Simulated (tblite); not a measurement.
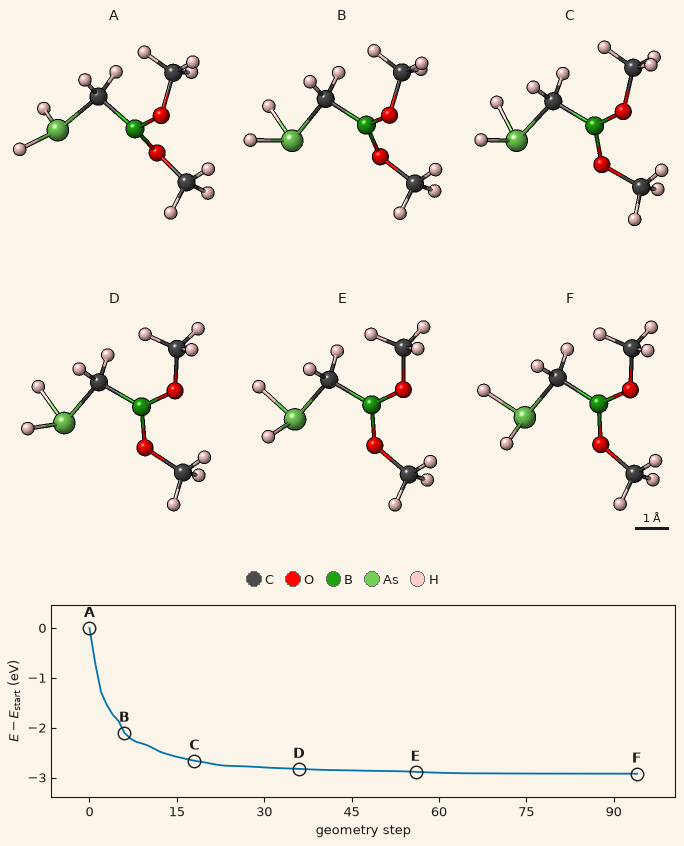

Frames of a relaxation of C3H10AsBO2, marked on the history of the run. A ball-and-stick model, seen at a tilt.

Computed with GFN2-xTB geometry optimisation, gas phase (tblite). 

Describe the path.

Answer. The atom that moves furthest after the best rigid fit is an H atom (1.03 Å). Largest moves by element: H 1.03 Å, O 0.80 Å, As 0.59 Å, B 0.47 Å, C 0.37 Å. Near-neighbour distances that change, for instance: As–O 3.194 → 2.769 Å, B–O 1.466 → 1.356 Å, As–C 1.936 → 1.982 Å, As–H 1.541 → 1.500 Å. Among the angles between lasting bonds that change: H–As–H 113.0° → 88.4°, C–As–H 115.7° → 95.0°, C–As–H 114.2° → 94.7°. Among other motions, groups turn about C–O by about 55°, C–O by about 30°. The energy falls by 2.921 eV in 94 geometry steps. Cost: 0.59 s on 1 thread of Arm Neoverse V1 (shared host). From step 0 to 6: the As atom moves most (0.41 Å), energy −2.101 eV. From step 6 to 18: an H atom moves most (0.43 Å), energy −0.560 eV. From step 18 to 36: an O atom moves most (0.41 Å), energy −0.165 eV. From step 36 to 56: an H atom moves most (0.46 Å), energy −0.059 eV. From step 56 to 94: an H atom moves most (0.39 Å), energy −0.037 eV.

| step | E − E(0), eV |
| --- | --- |
| 0 | 0.0000 |
| 1 | -0.7178 |
| 2 | -1.2903 |
| 3 | -1.5460 |
| 4 | -1.7394 |
| 5 | -1.8653 |
| 6 | -2.1013 |
| 7 | -2.2145 |
| 8 | -2.2814 |
| 9 | -2.3149 |
| 10 | -2.3557 |
| 14 | -2.5518 |
| 19 | -2.6800 |
| 23 | -2.7574 |
| 28 | -2.7817 |
| 32 | -2.8073 |
| 37 | -2.8309 |
| 41 | -2.8478 |
| 45 | -2.8556 |
| 50 | -2.8664 |
| 54 | -2.8747 |
| 59 | -2.8991 |
| 63 | -2.9105 |
| 67 | -2.9148 |
| 72 | -2.9174 |
| 76 | -2.9190 |
| 81 | -2.9200 |
| 85 | -2.9205 |
| 90 | -2.9210 |
| 94 | -2.9212 |
